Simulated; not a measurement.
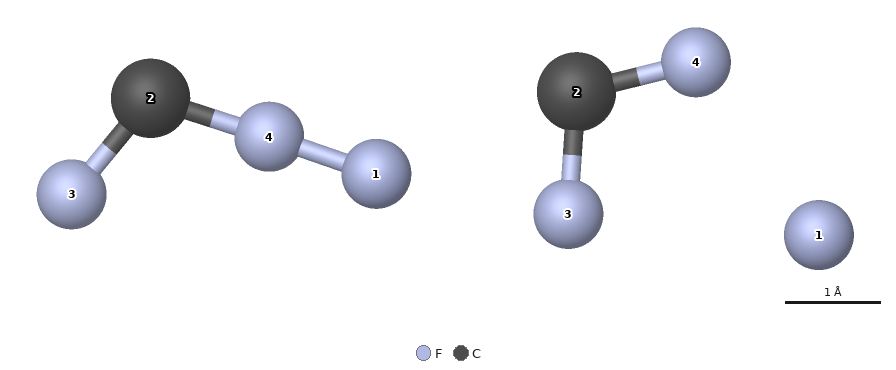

Two geometries of CF3 (multiplicity 2), drawn at one scale. One is the start of a relaxation, the other its converged end. The picture is a ball-and-stick view, seen at a tilt.

The calculation used an electronic-structure code, UKS PBE-D4/def2-SVP. Settings: force threshold 0.03 eV/Å; at most 250 steps.

Which of the two is the end point?

Answer. The right one is the relaxed one. F4 moves most after the best rigid fit: 0.81 Å. Largest moves by element: F 0.81 Å, C 0.25 Å. Among the contacts that change: F1–F4 1.200 → 2.235 Å, C2–F3 1.313 → 1.288 Å, C2–F4 1.313 → 1.296 Å. Bonds break, among them: F1–F4 (1.20 → 2.24 Å). Bond angles that change, for instance: F3–C2–F4 111.4° → 107.6°. Over 9 geometry steps the energy falls by 823.0 kJ/mol. Largest force component: 26 eV/Å at the start, 0.014 eV/Å at the end.

The run behind this (4 atoms in its input) took 13 s on 2 threads of Arm Neoverse V1. Launch command: `dft run in.yaml --threads 2 --pin off --events-out ev --progress --plain --max-ram 4352MiB`. The host was shared, and the program was a development build.
